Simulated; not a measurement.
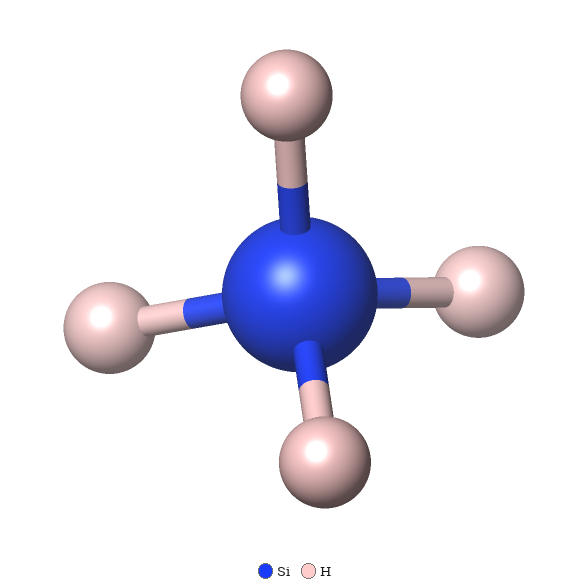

Identify the structure.

It has 5 atoms: 1 silicon and 4 hydrogen (SiH4). This geometry has Td symmetry. Coordination: 1 Si tetrahedral.

More results for the same structure follow; atom numbers are the same in all pictures, views and colours differ. The computed structure is the end point of a PBE0-D4/def2-TZVP optimisation.

### Shape

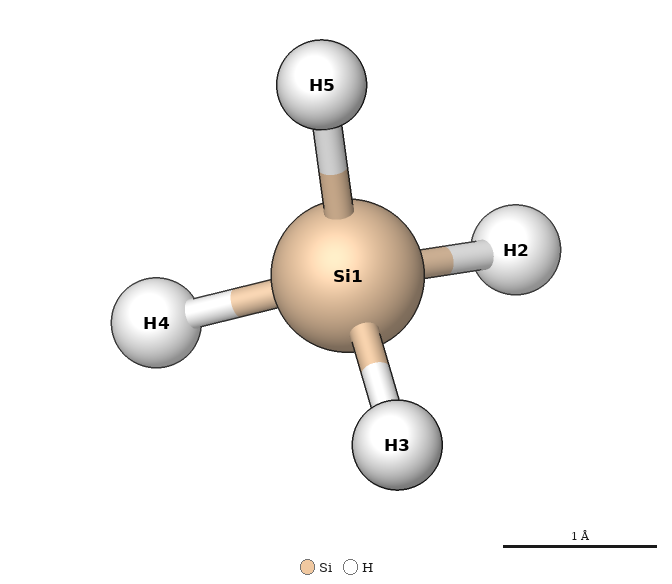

Give the bond lengths.

| bond | length (Å) |
| --- | --- |
| Si1–H2 | 1.485 |
| Si1–H3 | 1.485 |
| Si1–H4 | 1.485 |
| Si1–H5 | 1.485 |

### Vibrations

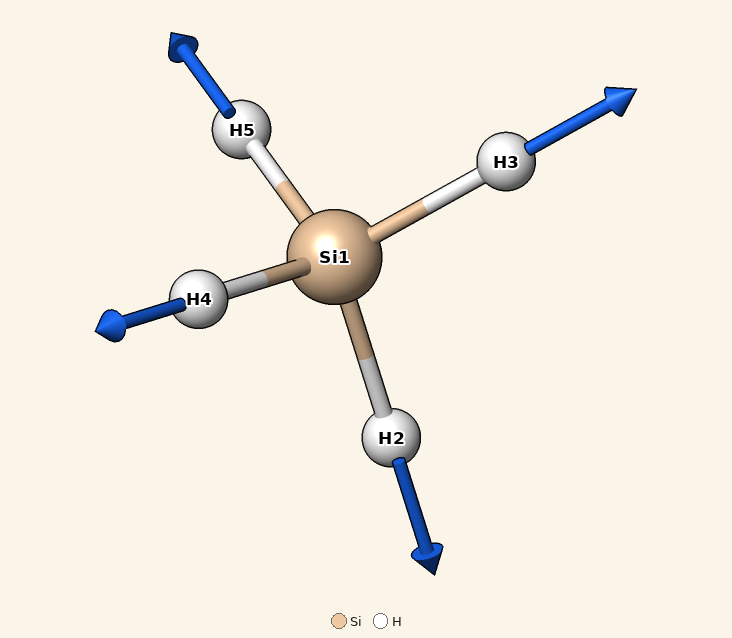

The arrows show one normal mode. Harmonic vibrations computed with RKS PBE0-D4/def2-TZVP at a stationary point of the same level.

**Describe the motion.**

Mostly in-phase stretching of 4 Si–H bonds.

**At what wavenumber does it lie?**

2236 cm⁻¹; it is mode 6 of 9 counted from the lowest.

### Charges

The questions are on Mulliken charges. Properties computed with RKS PBE0-D4/def2-TZVP.

Give the Mulliken charges atom by atom.

```json
{"atom": "Si1", "value (e)": "0.07"}
{"atom": "H2", "value (e)": "−0.02"}
{"atom": "H3", "value (e)": "−0.02"}
{"atom": "H4", "value (e)": "−0.02"}
{"atom": "H5", "value (e)": "−0.02"}
```

### Thermal motion

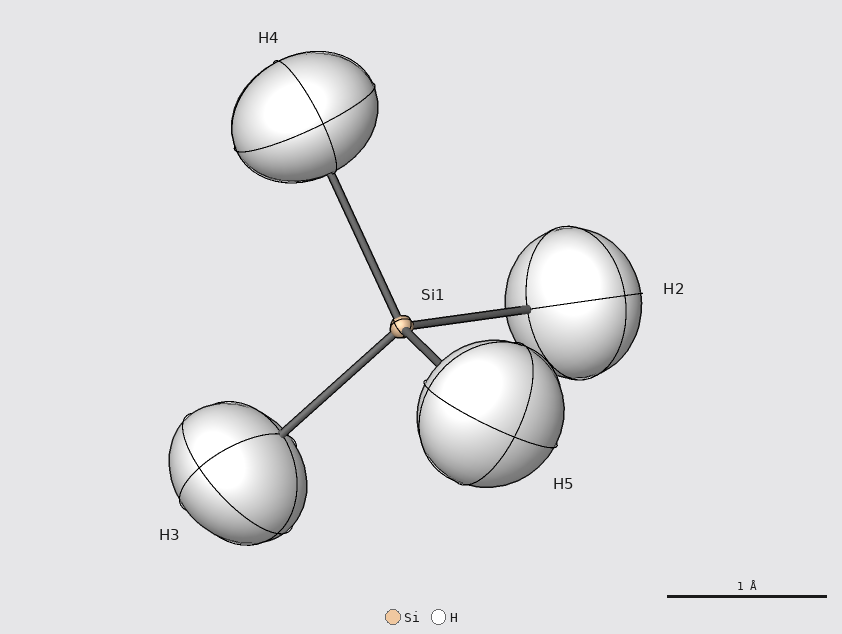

Displacement ellipsoids at the 50 % level, enlarged 3 times, from the internal vibrations of the free molecule (harmonic, no overall translation or rotation; no half-axis is drawn under 0.075 Å). Vibrations computed with RKS PBE0-D4/def2-TZVP. Temperature: 298 K.

List U_eq and the three principal root-mean-square amplitudes for each kind of atom.

| atom | U_eq (Å²) | rms amplitudes (Å) |
| --- | --- | --- |
| Si1 | 0.00007 | 0.008, 0.008, 0.008 |
| H2, H3, H4, H5 | 0.0097 | 0.085, 0.104, 0.104 |

Mulliken values depend strongly on the basis set and can even reverse the polarity of a bond.

Wall time of the runs with 5 atoms in the input: PBE0-D4/def2-TZVP relaxation, 2.2 s; PBE0-D4/def2-TZVP vibrational analysis, 12 s. They ran on 2 threads of AMD EPYC 7R13. Launch command: `dft run in.yaml --threads 2 --pin off --events-out ev --progress --plain --max-ram 32768MiB --backend cpu`. Each time covers all that its run computed. The hosts were shared, and the program was a development build.
